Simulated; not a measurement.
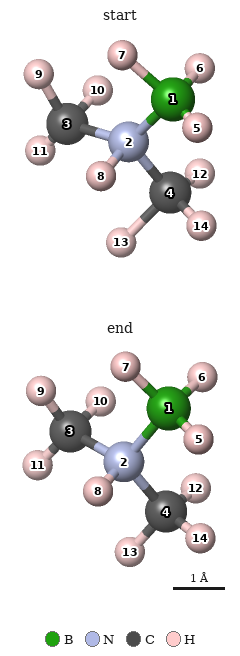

The structure of C$_{2}$H$_{10}$BN before (top) and after (bottom) a relaxation, at one scale.

The picture is a ball-and-stick view, seen at a tilt.

Computed with RKS rPW86-PBE-d4/cc-pVTZ-DK.

Input file:
```yaml
crystal:
  periodic: [false, false, false]
  atoms:
    - {symbol: B, position_ang: [-0.844233, 0.293726, -1.371248]}
    - {symbol: N, position_ang: [0.145857, -0.015984, -0.212462]}
    - {symbol: C, position_ang: [0.693571, 0.836872, 1.010364]}
    - {symbol: C, position_ang: [-0.058706, -1.402511, 0.301719]}
    - {symbol: H, position_ang: [-0.794494, -0.370975, -1.951519]}
    - {symbol: H, position_ang: [-1.814726, 0.359607, -0.586879]}
    - {symbol: H, position_ang: [-0.511029, 1.617606, -1.428217]}
    - {symbol: H, position_ang: [1.122292, -0.152885, -0.792656]}
    - {symbol: H, position_ang: [0.668147, 2.032784, 0.613510]}
    - {symbol: H, position_ang: [-0.278866, 0.953585, 1.382919]}
    - {symbol: H, position_ang: [1.332604, 0.652251, 1.589707]}
    - {symbol: H, position_ang: [-0.868728, -1.518175, 0.770314]}
    - {symbol: H, position_ang: [1.198543, -1.703306, 0.961328]}
    - {symbol: H, position_ang: [-0.013630, -2.190638, -0.532344]}
basis:
  gaussian: {orbitals: cc-pVTZ-DK, nuclear_model: gaussian}
hamiltonian: {xc: {name: rPW86-PBE}, dispersion: d4}
accuracy: high
relax: {f_tol: 0.001, max_steps: 2}
```

Command:
```bash
dft run in.yaml --threads 4 --pin off --events-out ev --progress --plain --max-ram 10444MiB
```

> What changed between the two?

The relaxation stopped without meeting its thresholds, so the last structure isn't shown to be converged. The input was poor on purpose: steps. The atom that moves furthest after the best rigid fit is H13 (0.19 Å). By element the largest moves are H 0.19 Å, N 0.17 Å, B 0.15 Å, C 0.15 Å. Near-neighbour distances that change, for instance: C4–H13 1.451 → 1.189 Å, B1–H5 0.884 → 1.090 Å, C3–H11 0.882 → 1.038 Å, C4–H12 0.943 → 1.052 Å. Among the angles between lasting bonds that change: B1–N2–C3 133.3° → 116.3°, N2–B1–H6 92.1° → 106.2°, H9–C3–H10 89.3° → 102.8°. The energy falls by 626.6 kJ/mol in 1 geometry step. The largest force component goes from 16 to 3.7 eV/Å.

The run behind this (14 atoms in its input) lasted 77 s of wall time on 4 threads of Arm Neoverse V1. The host was shared with other jobs. The program was a development build.
